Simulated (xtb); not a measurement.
# SiHBrCl (SMILES Cl[SiH]Br) at 3 levels

We compute a comparison of 3 runs (GFN2-xTB, GFN0-xTB, GFN1-xTB) of SiHBrCl. 

The results are computed with xtb 6.7.1.

5 further runs of the same task are left out: 1 that didn't finish, 4 set aside as unsound or not needed.

## (1) The system as given

SiHBrCl has 4 atoms, charge 0, and is taken as a doublet. As SMILES, `Cl[SiH]Br`. The shape was relaxed beforehand at GFN2-xTB.

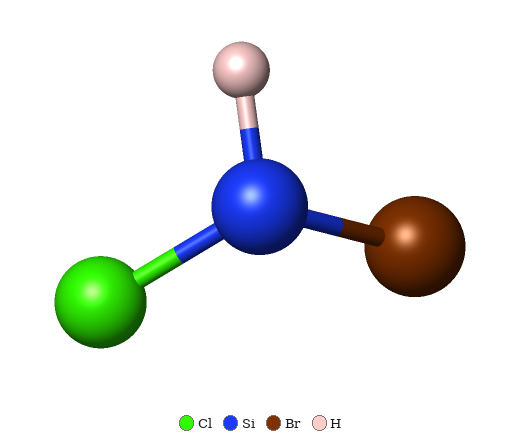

Viewed from a chosen angle; chlorine green, silicon blue, bromine brown, hydrogen pink.

## (2) Energy and forces at GFN2-xTB (run 1)

Input file input.xyz:

```xyz
4

Cl    -1.76315000    -0.21043000    -0.66396000
Si    -0.11841000     0.21305000     0.43007000
Br     1.35918000    -1.44543000     0.28717000
H      0.57788000     1.38261000    -0.07358000
```

Started as:

```
$ xtb --gfn 2 --json --uhf 1 --grad -- input.xyz | tee xtb.out
```

The program printed:

```text
* xtb version 6.7.1
[...]
          :  # basis functions                  31          :
[...]
          :  # electrons                        19          :
[...]
          :  Hamiltonian                  GFN2-xTB          :
[...]
          :  net charge                          0          :
          :  unpaired electrons                  1          :
[...]
   *** convergence criteria satisfied after 16 iterations ***
[...]
         ::                     SUMMARY                     ::
         :::::::::::::::::::::::::::::::::::::::::::::::::::::
         :: total energy             -10.905562276334 Eh    ::
         :: gradient norm              0.000044910507 Eh/a0 ::
         :: HOMO-LUMO gap              3.396542181824 eV    ::
         ::.................................................::
         :: SCC energy               -10.929519895547 Eh    ::
         :: -> isotropic ES            0.018304027586 Eh    ::
         :: -> anisotropic ES         -0.006759112995 Eh    ::
         :: -> anisotropic XC         -0.015256401797 Eh    ::
         :: -> dispersion             -0.003159137215 Eh    ::
         :: repulsion energy           0.023957619213 Eh    ::
         :: add. restraining           0.000000000000 Eh    ::
         :: total charge              -0.000000000000 e     ::
         :::::::::::::::::::::::::::::::::::::::::::::::::::::
[...]
        10        1.0000           -0.3372702              -9.1776 (HOMO)
        11                         -0.2124496              -5.7810 (LUMO)
[...]
     #   Z          covCN         q      C6AA      α(0)
     1  17 Cl       0.811    -0.235   106.478    15.785
     2  14 Si       2.553     0.449   177.677    29.238
     3  35 Br       0.835    -0.185   189.927    22.220
     4   1 H        0.921    -0.029     3.611     2.972
[...]
     #   Z sym  total        # sym  WBO       # sym  WBO       # sym  WBO
 ---------------------------------------------------------------------------
     1  17 Cl   1.232 --     2 Si   1.121
     2  14 Si   3.191 --     3 Br   1.196     1 Cl   1.121     4 H    0.874
     3  35 Br   1.316 --     2 Si   1.196
     4   1 H    0.995 --     2 Si   0.874
 ---------------------------------------------------------------------------
[...]
molecular dipole:
                 x           y           z       tot (Debye)
 q only:        0.175       0.704       0.563
   full:       -1.125       1.465      -0.076       4.698
molecular quadrupole (traceless):
[...]
          | TOTAL ENERGY              -10.905562276334 Eh   |
          | GRADIENT NORM               0.000044910507 Eh/α |
          | HOMO-LUMO GAP               3.396542181824 eV   |
           -------------------------------------------------
[...]
```

Standard error:

```text
normal termination of xtb
```

Run time: 0.034 s. Hardware: 1 thread of Intel Xeon Platinum 8375C at 2.90GHz (Ice Lake), shared host.

## (3) Energy and gradient at GFN0-xTB (run 2)

Input file start.xyz:

```xyz
4

Cl    -1.76315    -0.21043    -0.66396
Si    -0.11841     0.21305     0.43007
Br     1.35918    -1.44543     0.28717
H      0.57788     1.38261    -0.07358
```

Started as:

```
$ xtb start.xyz --grad --uhf 1 --gfn 0 | tee run.log
```

The program printed:

```text
* xtb version 6.7.1
[...]
          :  # basis functions                  32          :
[...]
          :  # electrons                        19          :
[...]
 Zeroth order Hamiltonian       ...        0 min,  0.000 sec ( 14.522%)
[...]
         ::                     SUMMARY                     ::
         :::::::::::::::::::::::::::::::::::::::::::::::::::::
         :: total energy             -10.306606883735 Eh    ::
         :: gradient norm              0.017522027985 Eh/a0 ::
         :: HOMO-LUMO gap              2.209248020332 eV    ::
         ::.................................................::
         :: H0 energy                -10.260060650465 Eh    ::
         :: repulsion energy           0.033113498930 Eh    ::
         :: electrostat energy        -0.078667774570 Eh    ::
         :: -> Gsolv                   0.000000000000 Eh    ::
         ::    -> Gsasa                0.000000000000 Eh    ::
         ::    -> Gshift               0.000000000000 Eh    ::
         :: dispersion energy         -0.000991957630 Eh    ::
         :: short-range corr.          0.000000000000 Eh    ::
         :: add. restraining           0.000000000000 Eh    ::
         :: total charge              -0.000000000000 e     ::
         :::::::::::::::::::::::::::::::::::::::::::::::::::::
[...]
        10        1.0000           -0.3220810              -8.7643 (HOMO)
        11                         -0.2408927              -6.5550 (LUMO)
[...]
     #   Z          covCN         q      C6AA      α(0)
     1  17 Cl       0.811    -0.246   104.813    15.649
     2  14 Si       2.553     0.558   196.905    30.048
     3  35 Br       0.835    -0.271   187.945    22.118
     4   1 H        0.921    -0.042     3.895     3.086
[...]
     #   Z sym  total        # sym  WBO       # sym  WBO       # sym  WBO
 ---------------------------------------------------------------------------
     1  17 Cl   1.227 --     2 Si   1.160
     2  14 Si   3.276 --     3 Br   1.207     1 Cl   1.160     4 H    0.909
     3  35 Br   1.287 --     2 Si   1.207
     4   1 H    0.969 --     2 Si   0.909
 ---------------------------------------------------------------------------
[...]
          | TOTAL ENERGY              -10.306606883735 Eh   |
          | GRADIENT NORM               0.017522027985 Eh/α |
          | HOMO-LUMO GAP               2.209248020332 eV   |
           -------------------------------------------------
[...]
```

Standard error:

```text
normal termination of xtb
```

Wall time 0.034 s (1 thread of Intel Xeon Platinum 8375C at 2.90GHz (Ice Lake), shared host).

## (4) Energy and gradient at GFN1-xTB (run 3)

Input file .CHRG:

```
0
```

Input file .UHF:

```
1
```

Input file mol.coord:

```
$coord
     -3.331870616634     -0.397655068405     -1.254702557707  cl
     -0.223762470417      0.402606150852      0.812714514418  si
      2.568477954069     -2.731466832318      0.542672651209  br
      1.092034932899      2.612754237169     -0.139046048250  h
$end
```

Started as:

```
$ xtb mol.coord --gfn1 --json --grad | tee out.txt
```

The program printed:

```text
* xtb version 6.7.1
[...]
[WARNING] Please study the warnings concerning your input carefully
-1- prog_main_parseArguments: The use of '--gfn1' is discouraged, please use '--gfn 1' next time
########################################################################
[...]
          :  # basis functions                  32          :
[...]
          :  # electrons                        19          :
[...]
          :  Hamiltonian                  GFN1-xTB          :
[...]
          :  net charge                          0          :
          :  unpaired electrons                  1          :
[...]
   *** convergence criteria satisfied after 10 iterations ***
[...]
         ::                     SUMMARY                     ::
         :::::::::::::::::::::::::::::::::::::::::::::::::::::
         :: total energy             -10.576457293969 Eh    ::
         :: gradient norm              0.017785988680 Eh/a0 ::
         :: HOMO-LUMO gap              3.513701552682 eV    ::
         ::.................................................::
         :: SCC energy               -10.615214043652 Eh    ::
         :: -> electrostatic           0.002066880065 Eh    ::
         :: repulsion energy           0.040332031977 Eh    ::
         :: dispersion energy         -0.001575282294 Eh    ::
         :: halogen bond corr.         0.000000000000 Eh    ::
         :: add. restraining           0.000000000000 Eh    ::
         :: total charge               0.000000000000 e     ::
         :::::::::::::::::::::::::::::::::::::::::::::::::::::
[...]
        10        1.0000           -0.3185777              -8.6689 (HOMO)
        11                         -0.1894515              -5.1552 (LUMO)
[...]
     #   Z sym  total        # sym  WBO       # sym  WBO       # sym  WBO
 ---------------------------------------------------------------------------
     1  17 cl   1.512 --     2 si   1.449
     2  14 si   3.863 --     3 br   1.468     1 cl   1.449     4 h    0.947
     3  35 br   1.540 --     2 si   1.468
     4   1 h    1.010 --     2 si   0.947
 ---------------------------------------------------------------------------
[...]
          | TOTAL ENERGY              -10.576457293969 Eh   |
          | GRADIENT NORM               0.017785988680 Eh/α |
          | HOMO-LUMO GAP               3.513701552682 eV   |
           -------------------------------------------------
[...]
```

Standard error:

```text
normal termination of xtb
```

Wall time 0.034 s (1 thread of Intel Xeon Platinum 8375C at 2.90GHz (Ice Lake), shared host).

## (5) Overview of the runs

```
run     level  energy (Eh)  dipole moment (D)  HOMO energy (eV)  LUMO energy (eV)  wall time
  1  GFN2-xTB   -10.905562               4.70             -9.18             -5.78    0.034 s
  2  GFN0-xTB   -10.306607               2.26             -8.76             -6.55    0.034 s
  3  GFN1-xTB   -10.576457               1.79             -8.67             -5.16    0.034 s
```

## (6) What came out

| quantity | value |
| --- | --- |
| run 3: total energy | -10.57646 Eh |
| run 3: dipole moment | 1.79 D |
| run 3: HOMO energy (partly filled) | -8.67 eV |
| run 3: LUMO energy | -5.16 eV |
| run 3: dispersion energy | -4.14 kJ/mol |
| run 3: largest force on an atom | 0.624 eV/Å |

In words: The dipole moment (its size) runs from 1.79 D (GFN1-xTB) to 4.70 D (GFN2-xTB). Force-field and semi-empirical energies have zeros of their own, so their totals don't compare. All runs together took 0.1 s, the longest 0.034 s.
